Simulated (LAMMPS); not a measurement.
# Quenching a melt: 50SiO₂–43CaO–7P₂O₅ (mol %) glass

85 atoms are held at 4000 K as a melt and then, over the shaded 123.3 ps, cooled to 300 K at 30 K/ps at fixed volume, with the pair potential of Pedone and co-workers (2006) in LAMMPS; after 10 ps more at zero pressure the cell has 2.74 g/cm³. Dots are single snapshots, and so few atoms make the temperature jump about.

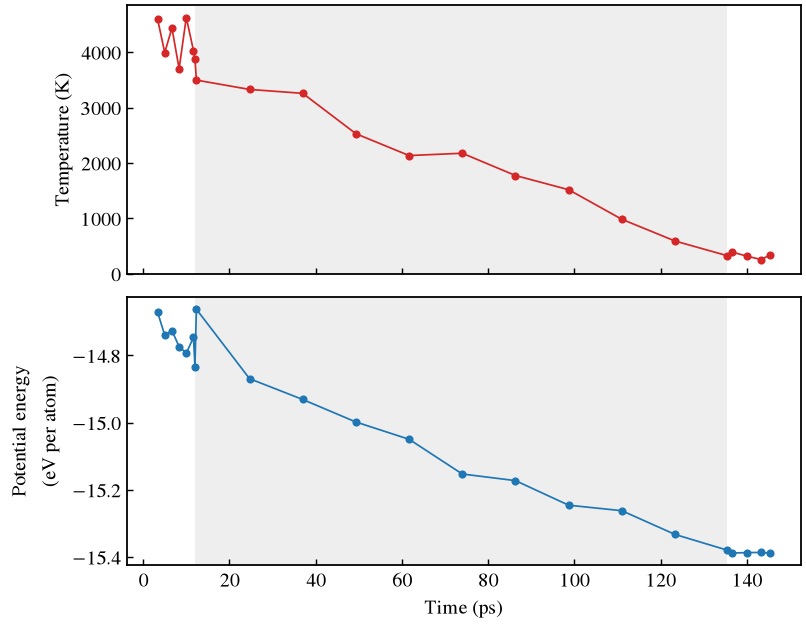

From the melt to the end the potential energy falls by 0.62 eV per atom. Atoms that swing about fixed places lose 3/2 k_B of it for each kelvin, 0.49 eV from the mean 4110 K of the melt to 304 K; the other 0.13 eV goes with the change of structure, and with the wider swings of a melt. 30 K/ps is 3 × 10¹³ K/s, far faster than a real melt is cooled.

Values given without a source come from calculations.

Run time: 48 s on 1 thread of Arm Neoverse N1, shared host (LAMMPS, preparing the cell, Ca13Si15P4O53, 85 atoms).
